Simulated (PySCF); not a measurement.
C$_{6}$H$_{5}$N$_{2}$O (doublet)

```yaml
atoms:
  - { symbol: N, position_ang: [-1.9640, -2.0867, 1.2950] }
  - { symbol: C, position_ang: [-1.7581, -1.2327, 0.5391] }
  - { symbol: C, position_ang: [-1.4911, -0.2402, -0.3648] }
  - { symbol: C, position_ang: [-0.1357, 0.3269, -0.5215] }
  - { symbol: C, position_ang: [-0.2073, 1.4067, 0.5716] }
  - { symbol: O, position_ang: [-0.5640, 2.5285, 0.3808] }
  - { symbol: C, position_ang: [0.9961, -0.6713, -0.2534] }
  - { symbol: C, position_ang: [2.2771, -0.0072, -0.2663] }
  - { symbol: N, position_ang: [3.2841, 0.5308, -0.2826] }
  - { symbol: H, position_ang: [-2.3163, 0.2138, -0.8907] }
  - { symbol: H, position_ang: [-0.0208, 0.8194, -1.4909] }
  - { symbol: H, position_ang: [0.0463, 1.0153, 1.5713] }
  - { symbol: H, position_ang: [0.9957, -1.4455, -1.0267] }
  - { symbol: H, position_ang: [0.8572, -1.1581, 0.7169] }
```

Geometry: GFN2-xTB.

Level of theory: UKS B3LYP, pcH-1 on C H N O, non-relativistic, mean-field spin-orbit, GIAO in PySCF 2.14.0, density-fitted response routines.

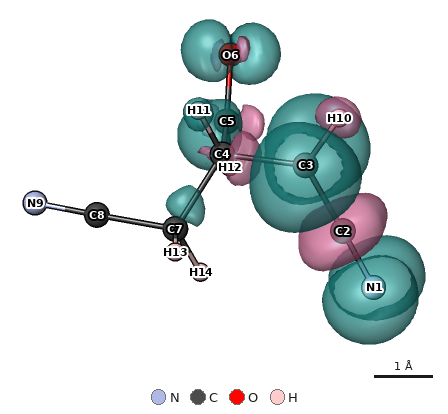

Figure 1. Isosurfaces of the spin density at +0.015 (teal) and −0.015 e/Å³ (pink), seen at an oblique angle.

**Which atoms carry the spin?**

The unpaired spin (1 electron) lies mostly on C3 (about 0.5) and N1 (about 0.3), in electrons by Hirshfeld's partition.

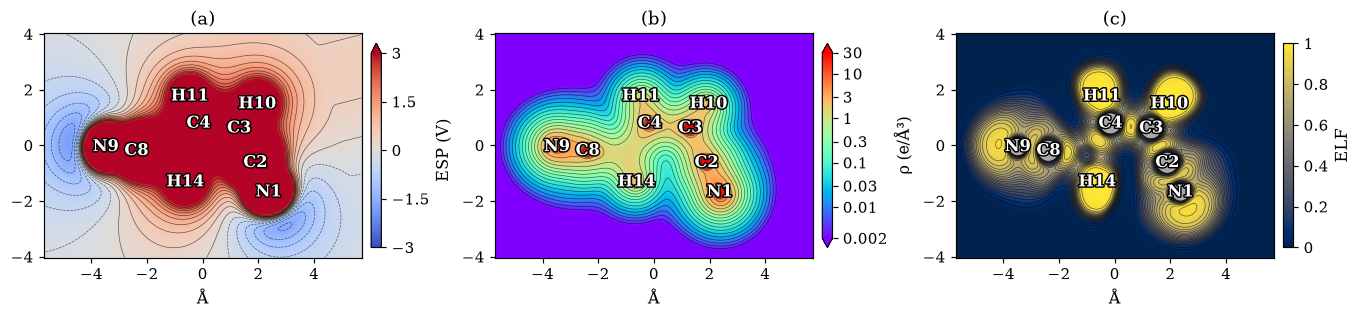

Figure 2. (a) molecular electrostatic potential; (b) electron density; (c) electron localisation function on the plane of atoms C2, C3 and H10. Grey discs cover the atomic cores in the ELF map.

**Describe what can be read from this map.**

- The section cuts through N, C and H sites.
- C–N (1.14 Å): the density is about 3.6 e/Å³ at the midpoint; the ELF peaks at about 0.85 between the atoms; a short, multiple covalent bond.
- C–C (1.37 Å): the density is about 2.1 e/Å³ at the midpoint; the ELF peaks at about 0.95 between the atoms, as expected for a covalent bond.
- C–H (1.08 Å): ρ is about 2.1 e/Å³ halfway; the ELF climbs to about 1 towards the hydrogen, as it does in any bond to H (a covalent bond by its length).
- The ELF also peaks beside N1 and N9, away from the bonds: non-bonding electrons, paired or unpaired.
- In this plane, outside the dense part of the molecule, the potential is most negative (−1.8 V) near N9.

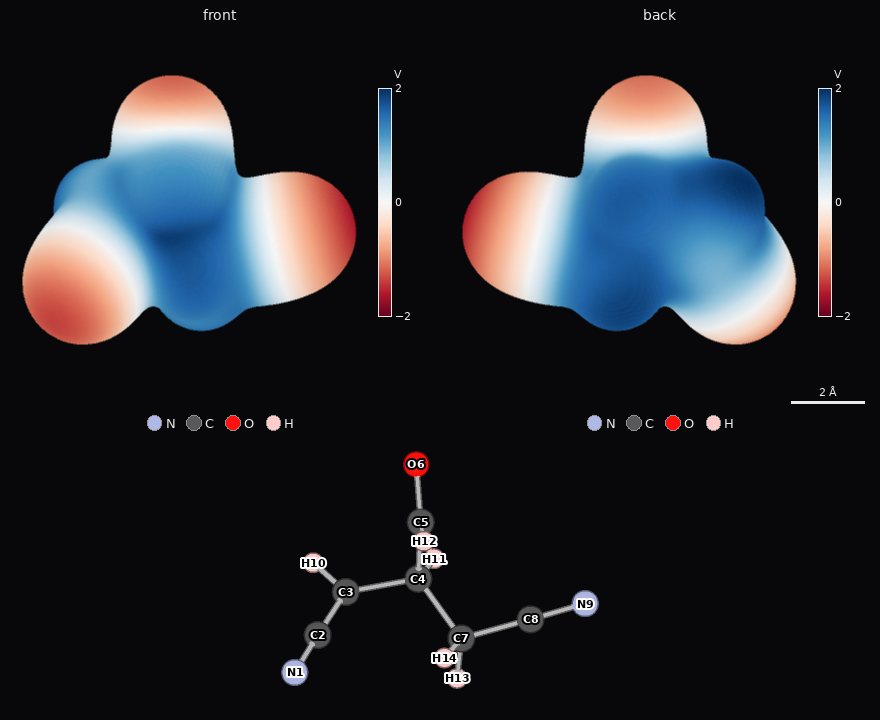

Figure 3. The electrostatic potential painted on the density surface at 0.002 e/bohr³, seen from the front and from behind; the colour scale runs from red (negative) to blue (positive). The bare structure is drawn below in the same view.

**Where is the surface potential most negative and most positive?**

The most negative region (about −1.6 V) lies over N9, the most positive (about +1.9 V) over H10. N9 is a likely acceptor of a hydrogen bond.

The PySCF run behind this (14 atoms in its input) took 89 s of wall time on one thread of Arm Neoverse V2, with a peak memory of 1 GiB. The host was shared with other jobs.
